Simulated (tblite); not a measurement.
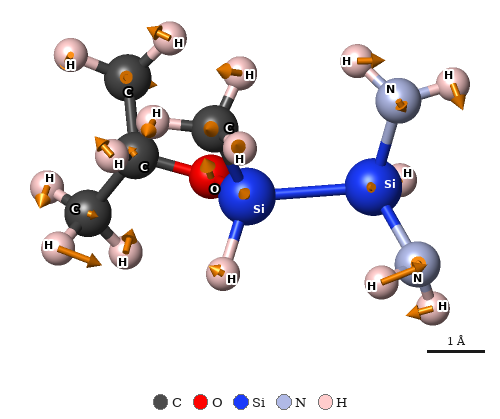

This is a relaxation of C₄H₁₆N₂OSi₂. The starting structure is drawn; orange arrows show the displacements, at their true length. The two geometries are superimposed by the best rigid fit.

Style: ball-and-stick. Shown from a free direction.

All numbers below come from tblite 0.8.0, GFN2-xTB geometry optimisation, gas phase. 

Which element moves most?

Hydrogen: up to 0.88 Å, against 0.51 Å for oxygen.

What happened in the run?

Over 141 geometry steps the energy falls by 1.080 eV. The atom that moves furthest after the best rigid fit is an H atom (0.88 Å). Largest moves by element: H 0.88 Å, O 0.51 Å, C 0.43 Å, N 0.37 Å, Si 0.27 Å. Among the contacts that change: O–Si 1.711 → 1.627 Å, N–Si 1.806 → 1.731 Å, C–Si 1.847 → 1.914 Å, Si–Si 2.236 → 2.292 Å. Bond angles that change, for instance: C–O–Si 113.5° → 129.6°, Si–N–H 106.4° → 118.1°, N–Si–H 111.8° → 101.1°. Among other motions, groups turn about C–C by about 45°, N–Si by about 40°, C–O by about 25°. The run took 1.7 s on 1 thread of Arm Neoverse V1 (shared host).
